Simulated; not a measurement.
# WSe: magnetic states

This session on WSe sets out to relax the cell, then find which magnetic order is lowest.

Method: DFT PBEsol, scalar-relativistic, plane waves, PAW for the base; runs at other levels say so in their headings and inputs.

## (1) The structure to begin with

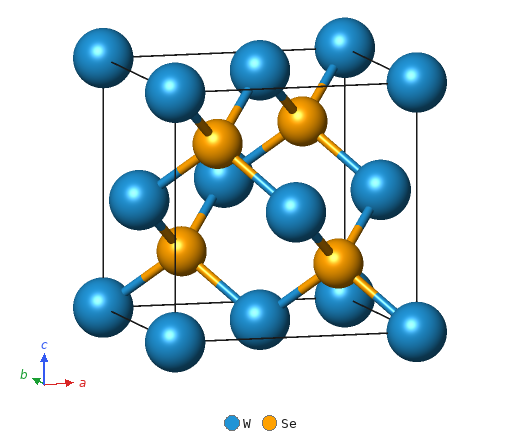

Start, viewed slightly off an axis; tungsten blue, selenium orange. Atoms on the faces are drawn again on the opposite ones. The cell drawn here is the conventional one.

As a file:

```
CELL_PARAMETERS angstrom
0.00000 2.67820 2.67820
2.67820 0.00000 2.67820
2.67820 2.67820 0.00000
ATOMIC_POSITIONS crystal
W 0.00000 0.00000 0.00000
Se 0.25000 0.25000 0.25000
```

The structure is invented: a known structure type filled with these elements, not a reported compound.

## (2) Quick check of gap, pressure and forces

Input file input.yaml:

```yaml
crystal:
  lattice:
    - [0.0, 2.6782044124, 2.6782044124]
    - [2.6782044124, 0.0, 2.6782044124]
    - [2.6782044124, 2.6782044124, 0.0]
  atoms:
    - { symbol: W, position: [0.0, 0.0, 0.0], spin: 1.0 }
    - { symbol: Se, position: [0.25, 0.25, 0.25] }
basis:
  ecutwfc: 420
kpoints:
  mp_grid: { grid: [6, 6, 6] }
hamiltonian:
  xc: pbesol
scf:
  occupations: { method: gaussian, width: 0.1 }
  lower_state_search: "off"
output:
  forces: true
  stress: true
  eigenvalues: true
  populations: true
magnetization:
  spin_polarized: true
```

Command:

```
$ dft run input.yaml --threads 1 --pin off --max-ram 2560MiB --backend cpu --events-out ev --progress --plain --runs-dir out
```

Log, cut to the lines that bear on the results:

```text
[...]
SCF converged after 18 iterations
Magnetization: 0.1044 μB (15.0522 up, 14.9478 down)
Absolute magnetization: 0.1080 μB (∫|ρ↑−ρ↓|, with the PAW one-centre terms)
Spin contamination: 0.0003 ħ² per cell (⟨S²⟩ above its minimum at these occupations)
Per-site moments (μB) at R_I (Å): [(0.0612562788202872, 0.9567496362872149), (0.000489970898650778, 0.9567496362872149)]
Free energy (F): -15678.383297 eV
[...]
E sigma→0 (E₀):  -15678.375905 eV
Entropy (-TS):   -0.014784 eV (-7.392 meV/atom)
Fermi energy:    15.164143 eV
[...]
--- Forces (eV/Å), atoms counted from 1 ---
  atom   1  W      0.00000000     0.00000000     0.00000000
  atom   2  Se    -0.00000000     0.00000000     0.00000000
[...]
--- Stress (GPa, compression-positive) ---
       23.105897       0.000000       0.000000
        0.000000      23.105897      -0.000000
        0.000000      -0.000000      23.105897
  P = ⅓ Tr σ = 23.1059 GPa (231.059 kbar)
--- Band table (eV; the first three rows and the last of 32) ---
  k-point 0 ↑: bands = ["-58.4253", "-33.7971", "-33.7971", "-33.7971", "-33.7716", "-33.7716", "-22.8263", "-22.8263", "-22.8263", "-0.8864", "9.3444", "9.3444", "9.3444", "14.5373", "14.5373", "16.2111", "20.7303", "20.7303", "20.7303", "23.6925"]
[...]
--- Löwdin populations: 2 sites ---
  site symbol       q [e]    m [muB]
     0      W     14.0178     0.1070
     1     Se     15.7581    -0.0049
  spilling = 0.007468 (of n_electrons = 30.000000)
```

Wall time 7.2 s (1 thread of Arm Neoverse V1, shared host); peak memory 0.3 GiB.

Site by site:

```tsv
atom	moment in the atom's sphere (μB)	Löwdin electrons
W1	0.06	14.02
Se2	0.00	15.76
```

The Löwdin counts miss 0.22 of the 30 electrons, which the atomic orbitals do not span, so they are no charges.

The probe gives pressure 23.1 GPa, largest force 0.00 eV/Å, gap on this mesh none (metal). With stress or forces this large, a rough relaxation on a coarse mesh goes ahead of the careful one.

## (3) Coarse relaxation

Changes to input.yaml since step 2:

```diff
@@ -6,3 +6,3 @@
   atoms:
-    - { symbol: W, position: [0.0, 0.0, 0.0], spin: 1.0 }
+    - { symbol: W, position: [0.0, 0.0, 0.0], spin: 0.12 }
     - { symbol: Se, position: [0.25, 0.25, 0.25] }
@@ -16,3 +16,2 @@
   occupations: { method: gaussian, width: 0.1 }
-  lower_state_search: "off"
 output:
@@ -24 +23,6 @@
   spin_polarized: true
+relax:
+  adjacent_minimum: "off"
+  f_tol: 0.05
+  max_steps: 80
+  cell: { stress_tol: 0.5 }
```

Command:

```
$ dft run input.yaml --threads 1 --pin off --max-ram 2560MiB --backend cpu --events-out ev --progress --plain --runs-dir out
```

Log:

```text
Warning: RAYON_NUM_THREADS=1 ignored (pool sized by the plan → 1); use --threads N
Engine: dft, aarch64-unknown-linux-gnu
Pseudopotentials: kind: paw
Pseudopotential: W, paw, valence charge 14, recommended cutoff 420 eV (normal), W.paw
Pseudopotential: Se, paw, valence charge 16, recommended cutoff 420 eV (normal), Se.paw
Functional definition: PBEsol
  exchange = pbesol_x
  correlation = pbesol_c
Crystal: 2 atoms, lattice volume = 38.420 Å³
Basis set: ecut = 420 eV, 749 PW (Γ), exchange–correlation on 54×54×54 points (8 copies of the dense FFT grid, shifted against one another)
Bands: 20, of which v1, the nominal top of the filled ones, is band 15 counted from 1 (14 counted from 0)
Symmetry: 24 space group operations
Space group: F-43m (ITA 216), of the structure as read, at distance tolerance 3.4e-5 Å
Magnetic group: BNS 216.74 (UNI 1576), of the structure as read, at distance tolerance 3.4e-5 Å
k-points: 16 of 216 (time reversal used)
Non-local potential: W, projectors of the file, l = 0: 3, l = 1: 2, l = 2: 2, l = 3: 1
Non-local potential: Se, projectors of the file, l = 0: 2, l = 1: 2, l = 2: 3, l = 3: 1
PAW form: soft (Blöchl's): semilocal exchange-correlation on the pseudo side does not see the compensation charge
PAW frozen core: W, regenerated for the run's functional, and the local potential with it (the file was generated under x = pbe(κ = 0.804, μ = 0.2195149727645171), c = pbe(β = 0.06672455060314922))
PAW frozen core: Se, regenerated for the run's functional, and the local potential with it (the file was generated under x = pbe(κ = 0.804, μ = 0.2195149727645171), c = pbe(β = 0.06672455060314922))
PAW one-centre angular grid: W, 590 points (default); XC on 64 Gauss nodes
PAW one-centre angular grid: Se, 590 points (default); XC on 64 Gauss nodes
Initial density: superposition of atomic densities (chi_scale 0.1, normalization cell)
Starting moments: Σ|m| = 0.12 μB on 1 of 2 sites
Initial wavefunctions: pseudopotential atomic-orbital guess
Functional: x = pbesol(κ = 0.804, μ = 0.12345679012345678), c = pbesol(β = 0.046)
iter 1 solved again at ethr=1.37e-3 eV; its pass at ethr=3.10e-3 eV (dr2=4.12e-1 eV) is discarded
SCF iter   1: F=—  HF=-15678.003306 eV  |F-HF|=—  |Δ(HF+E_count)|=         —  Δρ=1.95e-2 (↑1.95e-2 ↓1.93e-2)  dr2=4.16e-1  dr2_m=4.38e-4  M=0.098 μB ∫|m|=0.102 μB  β_m=0.30  ethr=1.37e-3  ⟨swp⟩=1.0  Hψ=3822  notcnv=0
Mixer restart at iter 1: flushing history
preconditioner: auto → Kerker (q_TF=auto, 2.618 Å⁻¹)  [metal: Δε(μ)=0.046 eV  Ē_g=10.047 eV  σ=0.100 eV  W_gap=0.25  n_scr=14 (ndim 8)  ℏωp=20.8 eV  f_vac=0.000  D(μ)=2.40/eV (n_scr^D=26)]
spin=Collinear: Kerker preconditioning applied to the charge; magnetization (m = ρ↑ − ρ↓) channel mixes plain (no charge-response kernel on spin).
SCF iter   2: F=—  HF=-15678.135670 eV  |F-HF|=—  |Δ(HF+E_count)|=   1.32e-1  Δρ=1.50e-2 (↑1.50e-2 ↓1.49e-2)  dr2=2.56e-1  dr2_m=2.20e-4  M=0.097 μB ∫|m|=0.101 μB  β_m=0.65  ethr=1.37e-3  ⟨swp⟩=1.4  Hψ=658  notcnv=0
SCF iter   3: F=—  HF=-15678.394640 eV  |F-HF|=—  |Δ(HF+E_count)|=         —  Δρ=4.13e-3 (↑4.13e-3 ↓4.02e-3)  dr2=4.40e-2  dr2_m=6.68e-6  M=0.103 μB ∫|m|=0.107 μB  β_m=0.65  ethr=8.53e-4  ⟨swp⟩=2.6  Hψ=913  notcnv=0
Mixer restart at iter 3: flushing history
SCF iter   4: F=—  HF=-15678.387210 eV  |F-HF|=—  |Δ(HF+E_count)|=   7.43e-3  Δρ=2.36e-3 (↑2.36e-3 ↓2.29e-3)  dr2=1.48e-2  dr2_m=2.16e-6  M=0.105 μB ∫|m|=0.109 μB  β_m=0.82  ethr=1.47e-4  ⟨swp⟩=2.0  Hψ=774  notcnv=0
SCF iter   5: F=—  HF=-15678.382923 eV  |F-HF|=—  |Δ(HF+E_count)|=   4.29e-3  Δρ=7.56e-4 (↑7.49e-4 ↓7.56e-4)  dr2=1.32e-3  dr2_m=1.30e-7  M=0.106 μB ∫|m|=0.110 μB  β_m=0.76  ethr=4.95e-5  ⟨swp⟩=2.1  Hψ=857  notcnv=0  defer=2
SCF iter   6: F=—  HF=-15678.383148 eV  |F-HF|=—  |Δ(HF+E_count)|=   2.25e-4  Δρ=4.35e-4 (↑4.31e-4 ↓4.35e-4)  dr2=3.47e-4  dr2_m=8.11e-8  M=0.106 μB ∫|m|=0.110 μB  β_m=0.88  ethr=4.41e-6  ⟨swp⟩=2.0  Hψ=1100  notcnv=0  defer=2
SCF iter   7: F=—  HF=-15678.383288 eV  |F-HF|=—  |Δ(HF+E_count)|=   1.40e-4  Δρ=1.09e-4 (↑1.06e-4 ↓1.09e-4)  dr2=2.77e-5  dr2_m=1.39e-8  M=0.106 μB ∫|m|=0.109 μB  β_m=0.94  ethr=1.16e-6  ⟨swp⟩=3.0  Hψ=1090  notcnv=0  defer=2
SCF iter   8: F=—  HF=-15678.383296 eV  |F-HF|=—  |Δ(HF+E_count)|=   8.22e-6  Δρ=3.53e-5 (↑3.08e-5 ↓3.53e-5)  dr2=2.64e-6  dr2_m=9.01e-9  M=0.105 μB ∫|m|=0.109 μB  β_m=0.97  ethr=9.22e-8  ⟨swp⟩=2.0  Hψ=814  notcnv=0  defer=2
SCF iter   9: F=—  HF=-15678.383297 eV  |F-HF|=—  |Δ(HF+E_count)|=   7.48e-7  Δρ=1.35e-5 (↑1.35e-5 ↓8.28e-6)  dr2=2.31e-7  dr2_m=7.45e-9  M=0.105 μB ∫|m|=0.109 μB  β_m=0.98  ethr=8.81e-9  ⟨swp⟩=2.0  Hψ=824  notcnv=0  defer=2
SCF iter  10: F=—  HF=-15678.383297 eV  |F-HF|=—  |Δ(HF+E_count)|=   4.85e-8  Δρ=5.43e-6 (↑3.09e-6 ↓5.43e-6)  dr2=1.95e-8  dr2_m=4.10e-9  M=0.105 μB ∫|m|=0.109 μB  β_m=0.99  ethr=7.71e-10  ⟨swp⟩=2.0  Hψ=866  notcnv=0  defer=2
SCF iter  11: F=—  HF=-15678.383297 eV  |F-HF|=—  |Δ(HF+E_count)|=   3.00e-9  Δρ=2.69e-6 (↑2.69e-6 ↓2.28e-6)  dr2=3.29e-10  dr2_m=2.13e-9  M=0.105 μB ∫|m|=0.109 μB  β_m=1.00  ethr=6.50e-11  ⟨swp⟩=2.0  Hψ=868  notcnv=0  defer=2
SCF iter  12: F=—  HF=-15678.383297 eV  |F-HF|=—  |Δ(HF+E_count)|=   1.65e-9  Δρ=1.50e-6 (↑1.50e-6 ↓1.44e-6)  dr2=7.20e-11  dr2_m=7.47e-10  M=0.105 μB ∫|m|=0.108 μB  β_m=1.00  ethr=1.10e-12  ⟨swp⟩=2.4  Hψ=1149  notcnv=0  defer=2
SCF iter  13: F=—  HF=-15678.383297 eV  |F-HF|=—  |Δ(HF+E_count)|=  8.31e-10  Δρ=3.76e-7 (↑1.45e-7 ↓3.76e-7)  dr2=1.06e-10  dr2_m=1.27e-11  M=0.104 μB ∫|m|=0.108 μB  β_m=1.00  ethr=1.00e-12  ⟨swp⟩=2.7  Hψ=1217  notcnv=0  defer=2
SCF iter  14: F=-15678.383297 eV  HF=-15678.383297 eV  |F-HF|=1.09e-11  |Δ(HF+E_count)|=  4.18e-11  Δρ=8.10e-8 (↑6.48e-8 ↓8.10e-8)  dr2=1.33e-11  dr2_m=3.28e-14  M=0.104 μB ∫|m|=0.108 μB  ethr=1.00e-12  ⟨swp⟩=1.6  Hψ=1774  notcnv=0
SCF 1 converged in 14 iterations: F = -15678.383297 eV  dr2 = 1.33e-11
relax step   1: F+E_penalty+E_count = -15678.38329670 eV  Δ(F+E_penalty+E_count) = +0.000e0 eV  max|allowed force component| = 5.146e-17 eV/Å  Δτ_max = 0.0000 Å  P = +23.106 GPa  Ω = 38.420 Å³  (14 SCF iters, dr2 threshold 1.00e-7 eV, accepted)
[... 21 lines left out ...]
relax step   2: F+E_penalty+E_count = -15678.71016428 eV  Δ(F+E_penalty+E_count) = -3.269e-1 eV  max|allowed force component| = 3.694e-17 eV/Å  Δτ_max = 0.0000 Å  P = -2.156 GPa  Ω = 44.318 Å³  energy of the carried Pulay correction = -1.262e-3 eV  (11 SCF iters, dr2 threshold 2.00e-7 eV, accepted)
[... 16 lines left out ...]
relax step   3: F+E_penalty+E_count = -15678.71497464 eV  Δ(F+E_penalty+E_count) = -4.810e-3 eV  max|allowed force component| = 1.735e-17 eV/Å  Δτ_max = 0.0000 Å  P = -0.450 GPa  Ω = 43.745 Å³  energy of the carried Pulay correction = -1.147e-3 eV  (9 SCF iters, dr2 threshold 2.00e-7 eV, accepted)
[... 9 lines left out ...]
relax step   4: F+E_penalty+E_count = -15678.71603050 eV  Δ(F+E_penalty+E_count) = -1.056e-3 eV  max|allowed force component| = 1.926e-17 eV/Å  Δτ_max = 0.0000 Å  P = -0.454 GPa  Ω = 43.745 Å³  stress off target by 4.54e-1 GPa  SCF on the basis re-selected at this cell (its energy is not comparable with the rows above)  (5 SCF iters)
basis re-selected at this cell: Δ(F+E_penalty+E_count) = -1.056e-3 eV, ΔP = -0.004 GPa vs the last step (what re-selecting the basis moved, of the pressure what is left beyond the Pulay correction that the steps carried, after the strain that the cell walked since its last selection, with what the two solves' SCF thresholds leave and, on support functions, any second-order correction that the steps lacked; it is no measure of the basis error at this ecutwfc). This SCF's stress stands 4.54e-1 GPa from its target on what of the cell is left free (relax.cell.stress_tol is 5.00e-1 GPa) and its largest allowed force component is 1.93e-17 eV/Å (relax.f_tol is 5.00e-2 eV/Å): within both
SCF converged after 5 iterations
Magnetization: 0.1963 μB (15.0981 up, 14.9019 down)
Absolute magnetization: 0.2083 μB (∫|ρ↑−ρ↓|, with the PAW one-centre terms)
Spin contamination: 0.0008 ħ² per cell (⟨S²⟩ above its minimum at these occupations)
Per-site moments (μB) at R_I (Å): [(0.12688771432408258, 0.999050342999653), (-0.0023175050034294595, 0.999050342999653)]
Free energy (F): -15678.716030 eV
Harris-Foulkes:  -15678.716030 eV  (|F-HF|=5.28e-11)
Internal energy: -15678.703165 eV  (E = F + TS)
E sigma→0 (E₀):  -15678.709598 eV
Entropy (-TS):   -0.012866 eV (-6.433 meV/atom)
Fermi energy:    12.899196 eV
--- Per-component energies (eV) ---
  E_band       = -542.986438
  E_kinetic    = 570.991990
  E_local      = -3444.355293  (includes V_loc(G=0)·N_el)
  E_nonlocal   = -584.261149
  E_hartree    = 1581.454591
  E_xc         = -366.932142
  E_vxc        = -334.808569  (∫ρ·V_xc dr)
  E_paw        = -10306.749469  (= ΣΔE_a)
  E_vpaw       = 86.537910  (= ΣTr[D̂ρ^β])
  E_aug_tail   = -0.000659  (compensation charges beyond the density's cutoff)
  E_ewald      = -3130.081276
  E_core_change = 1.230243  (= ΣΔE_core)
  E_smearing   = -0.012866  (= −TS)
  E_closure    = 0.000000  (closes the sum)
  Σ components = -15678.716030   (vs F -15678.716030, Δ=0.00e0)
--- Forces (eV/Å), atoms counted from 1 ---
  atom   1  W      0.00000000     0.00000000     0.00000000
  atom   2  Se    -0.00000000     0.00000000    -0.00000000
  max |Σ_I F_I| component: 6.48e-17 eV/Å
--- Stress (GPa, compression-positive) ---
       -0.453522       0.000000       0.000000
        0.000000      -0.453522      -0.000000
        0.000000       0.000000      -0.453522
  P = ⅓ Tr σ = -0.4535 GPa (-4.535 kbar)
--- Band table (eV; the first three rows and the last of 32) ---
  k-point 0 ↑: bands = ["-60.9618", "-36.0271", "-36.0271", "-36.0271", "-36.0117", "-36.0117", "-25.2876", "-25.2876", "-25.2876", "-2.5237", "7.5728", "7.5728", "7.5728", "12.3406", "12.3406", "13.4477", "17.7552", "17.7552", "17.7552", "20.3576"]
  k-point 1 ↑: bands = ["-60.9616", "-36.0269", "-36.0269", "-36.0262", "-36.0117", "-36.0117", "-25.3027", "-25.2900", "-25.2900", "-2.3225", "7.1498", "7.6937", "7.6937", "12.2405", "12.2405", "14.4511", "16.4414", "17.5450", "17.5450", "19.2807"]
  k-point 2 ↑: bands = ["-60.9611", "-36.0264", "-36.0264", "-36.0243", "-36.0117", "-36.0117", "-25.3325", "-25.2947", "-25.2947", "-1.8997", "6.6383", "7.8999", "7.8999", "12.3833", "12.3833", "13.8135", "15.9935", "16.3032", "16.3032", "19.5998"]
  k-point 15 ↓: bands = ["-60.8875", "-36.0264", "-36.0261", "-36.0237", "-36.0129", "-36.0125", "-25.2438", "-25.2173", "-25.2117", "-1.3801", "6.5468", "7.8526", "8.7591", "11.0500", "12.3272", "13.2810", "14.2031", "15.2211", "20.0531", "20.4193"]
--- Relaxed structure (3 steps of the walk, 3 accepted, 1 SCFs on fresh bases) ---
  F+E_penalty+E_count = -15678.71603050 eV   max|allowed force component| = 1.926e-17 eV/Å   (the final SCF, on the basis selected at the relaxed cell)
  cell:  # Å, volume = 43.7450 Å³
    - [-7.64305804934338e-35, 2.7966156822537585, 2.7966156822537585]
    - [2.7966156822537585, -8.407363854277724e-34, 2.7966156822537585]
    - [2.7966156822537585, 2.7966156822537585, 1.5286116098686774e-34]
  atoms:
    - { symbol: W, position: [-2.681689910482976e-34, 3.3708392729534615e-34, 6.44204838831106e-35] }
    - { symbol: Se, position: [0.25, 0.25, 0.25] }
--- Löwdin populations: 2 sites ---
  site symbol       q [e]    m [muB]
     0      W     13.8966     0.2067
     1     Se     15.8822    -0.0123
  spilling = 0.007376 (of n_electrons = 30.000000)
```

It took 16 s on 1 thread of Arm Neoverse V1, shared host; peak memory 0.34 GiB.

The steps of the relaxation:

| step | energy from step 1 (eV/cell) | largest force component (eV/Å) | pressure (GPa) | volume (Å³) |
| --- | --- | --- | --- | --- |
| 1 | 0.0000 | 0.0000 | 23.11 | 38.42 |
| 2 | -0.3269 | 0.0000 | -2.16 | 44.32 |
| 3 | -0.3317 | 0.0000 | -0.45 | 43.75 |
| 4 | -0.3327 | 0.0000 | -0.45 | 43.75 |

Step 1 is the start. Step 4 repeats the geometry before it on a plane-wave basis chosen anew for that cell, so its energy need not be comparable with the rows above.

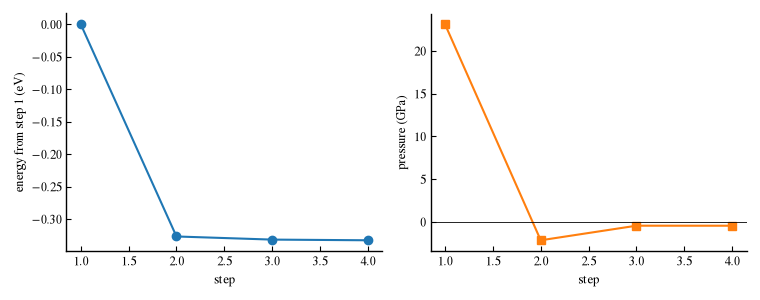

Energy and pressure along the relaxation.

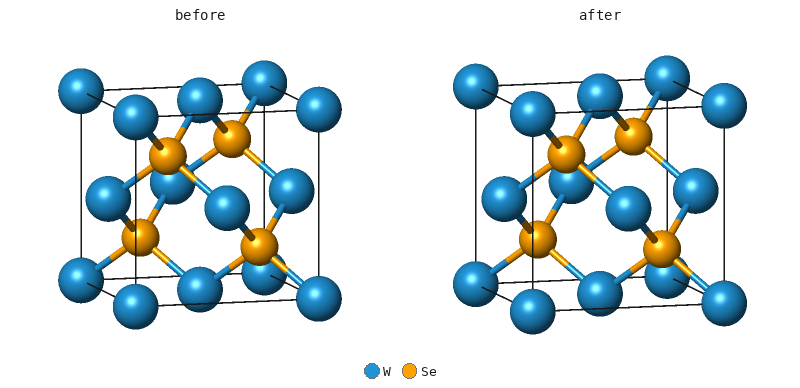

The structure before (left) and after (right) the relaxation, drawn at the same scale.

Lengths and angles in the start's conventional setting:

|  | before | after | change |
| --- | --- | --- | --- |
| a (Å) | 5.356 | 5.593 | +4.4 % |
| b (Å) | 5.356 | 5.593 | +4.4 % |
| c (Å) | 5.356 | 5.593 | +4.4 % |
| volume (Å³/atom) | 19.21 | 21.87 | +13.9 % |
| shortest distance (Å) | 2.319 | 2.422 | +4.4 % |
| space group (0.01 Å) | F-43m | F-43m | same |

Forces and stress were held to the start's 24 operations: a distortion of lower symmetry was not tested.

Site by site:

```tsv
atom	moment in the atom's sphere (μB)	Löwdin electrons
W1	0.13	13.90
Se2	0.00	15.88
```

The Löwdin counts miss 0.22 of the 30 electrons, which the atomic orbitals do not span, so they are no charges.

(Part 1 of 4 ends here.)
